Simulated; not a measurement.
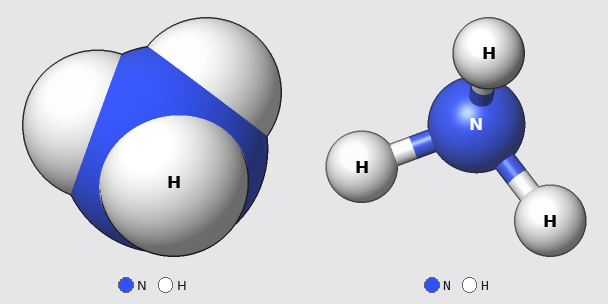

The same structure drawn twice, from different directions.

The geometry was computed by an optimisation with PBE0-D4/def2-TZVP.

Question: Count the atoms of each element.

Answer: NH₃, 4 atoms: 1 nitrogen and 3 hydrogen.

Question: Count the bonded pairs by element.

Answer: 3 N–H. Sticks follow a distance rule.

Question: How many atoms are distinct by symmetry?

Answer: 2: 1 N, 3 H.

More results for the same structure follow; atom numbers are the same in all pictures, views and colours differ.

Electronic properties

Level of theory: RKS PBE0-D4/def2-TZVP.

Predict the main results.

- dipole moment: 1.69 D
- harmonic zero-point energy: 90.5 kJ/mol

Vibrations

Harmonic vibrations computed with RKS PBE0-D4/def2-TZVP at a stationary point of the same level.

Question: How many vibrational modes are there, and where do they lie?

Answer: 6 modes: 1031, 1670, 1670, 3502, 3631, 3631 cm⁻¹.

Thermal motion

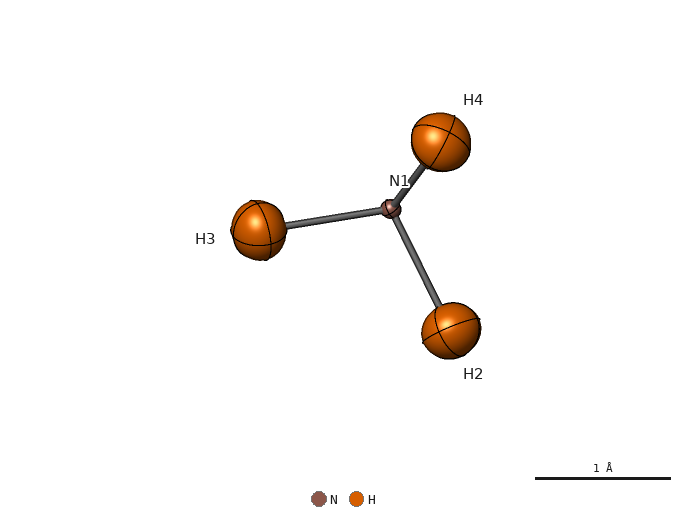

Displacement ellipsoids at the 50 % level, enlarged 2 times, from the internal vibrations of the free molecule (harmonic, no overall translation or rotation; no half-axis is drawn under 0.075 Å). Vibrations computed with RKS PBE0-D4/def2-TZVP. Temperature: 200 K.

Question: Which atom has the largest mean-square displacement?

Answer: H2, H3, H4, with U_eq = 0.0051 Å².

List U_eq and the three principal root-mean-square amplitudes for each kind of atom.

```json
{"atom": "N1", "U_eq (Å²)": "0.00011", "rms amplitudes (Å)": "0.008, 0.008, 0.014"}
{"atom": "H2, H3, H4", "U_eq (Å²)": "0.0051", "rms amplitudes (Å)": "0.066, 0.073, 0.074"}
```

Wall time of the runs with 4 atoms in the input: PBE0-D4/def2-TZVP relaxation, 0.8 s; PBE0-D4/def2-TZVP vibrational analysis, 1.6 s. They ran on 4 threads of Arm Neoverse V1. Launch command: `dft run in.yaml --threads 4 --pin off --events-out ev --progress --plain --max-ram 9574MiB`. The times give a sense of scale, and aren't a controlled comparison. The hosts were shared with other jobs. The program was a development build.
